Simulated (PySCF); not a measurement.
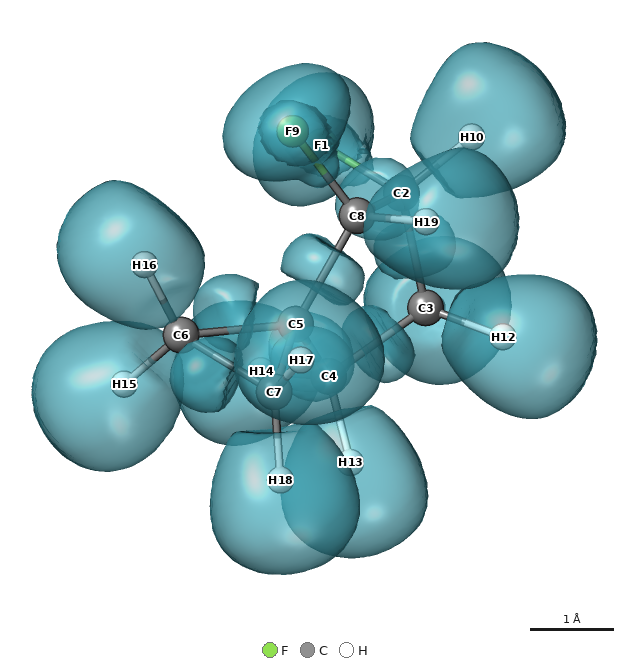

C₇H₁₀F₂. Isosurface of the electron localisation function at 0.75 (cyan), seen at an oblique angle. Core shells and regions of very low density are left out.

Geometry: GFN2-xTB.

Level of theory: PBE0/pcSseg-1, SCF density, gas phase, non-relativistic (PySCF).

The calculation's input:

```
{"job": {"kind": "nmr", "xc": "PBE0", "basis": "pcSseg-1"}, "charge": 0, "multiplicity": 1}
F     -2.148544     1.026707     0.873461
C     -1.819527     0.257570    -0.218346
C     -1.461489    -1.151368     0.241545
C     -0.045241    -0.998737     0.806380
C      0.593956     0.112222    -0.017851
C      1.716281     0.938507     0.534284
C      1.975450    -0.020792    -0.587161
C     -0.509895     0.762605    -0.844099
F     -0.442531     2.132546    -0.856371
H     -2.675417     0.314479    -0.898350
H     -2.170385    -1.513101     0.983787
H     -1.472664    -1.820066    -0.618854
H      0.518887    -1.928516     0.743540
H     -0.098249    -0.699125     1.854609
H      2.081027     0.689110     1.519250
H      1.722413     1.995796     0.318877
H      2.163003     0.385411    -1.570048
H      2.527184    -0.924359    -0.374694
H     -0.464062     0.450361    -1.897421
```

Command:

```sh
OMP_NUM_THREADS=1 python probes_run.py task.json out
```

Identify the bonds, lone pairs and shells in this picture.

Answer. The ELF exceeds this value in eight regions between bonded C–C atoms (shared pairs), ten regions around hydrogen nuclei and two regions on F in which the atom's valence shell and bonds are merged.

Values along some short contacts:
C–F (1.37 Å): the ELF peaks at about 0.85 between the atoms (a polar covalent bond). C–C (1.50 Å): the ELF peaks at about 0.90 between the atoms: a shared electron pair.

Cost: the PBE0/pcSseg-1 NMR shielding run behind this (19 atoms in its input) took 75 s (wall time) on one thread of Arm Neoverse N1, with a peak memory of 0.9 GiB. The host was shared with other jobs, which can slow a run.
